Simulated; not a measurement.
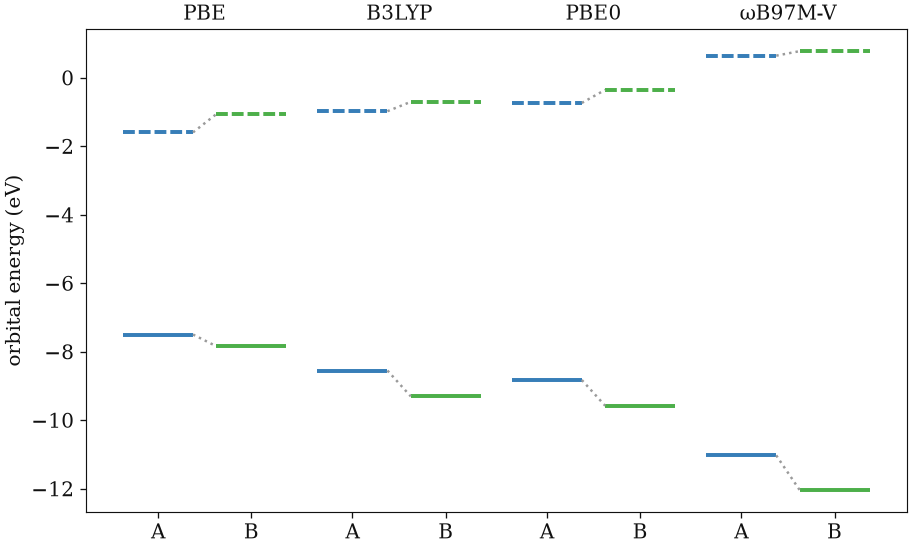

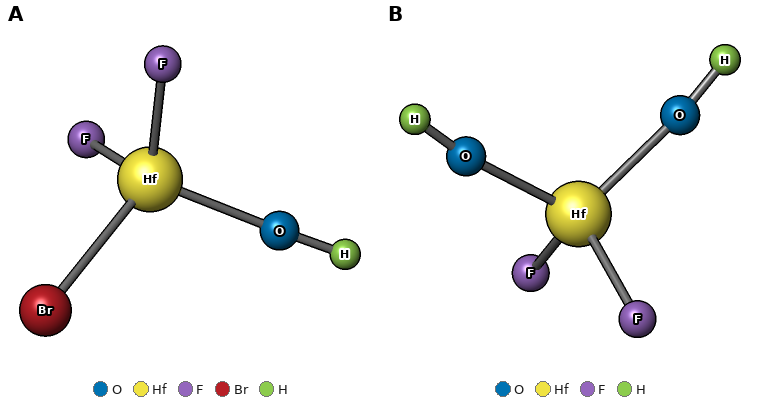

One change: A, HfHOBrF₂ (SMILES [OH][Hf]([F])([F])[Br]), becomes B, HfH₂O₂F₂ (SMILES [OH][Hf]([OH])([F])[F]). Br on Hf is replaced by OH. HOMO (solid) and LUMO (dashed) computed in def2-TZVPP at PBE0-D4/def2-TZVP geometries, both minima by their frequencies, gas phase. Empty levels above zero depend strongly on the basis.

**What does the change do to HOMO and LUMO?**

PBE: the HOMO falls by 0.34 eV, the LUMO rises by 0.53 eV, and the separation goes from 5.90 to 6.78 eV. B3LYP: the HOMO falls by 0.75 eV, the LUMO rises by 0.27 eV, and the separation goes from 7.57 to 8.60 eV. PBE0: the HOMO falls by 0.75 eV, the LUMO rises by 0.38 eV, and the separation goes from 8.09 to 9.23 eV. ωB97M-V: the HOMO falls by 1.01 eV, the LUMO rises by 0.13 eV, and the separation goes from 11.67 to 12.81 eV.

**Do the functionals agree on the effect?**

They agree on the direction for both levels; the HOMO shift lies between −1.01 and −0.34 eV and the LUMO shift between 0.13 and 0.53 eV, while the separations themselves differ by up to 6.0 eV between functionals.

Caveats: core potentials past krypton; spin-orbit coupling is left out, and with Hf it can shift these values.
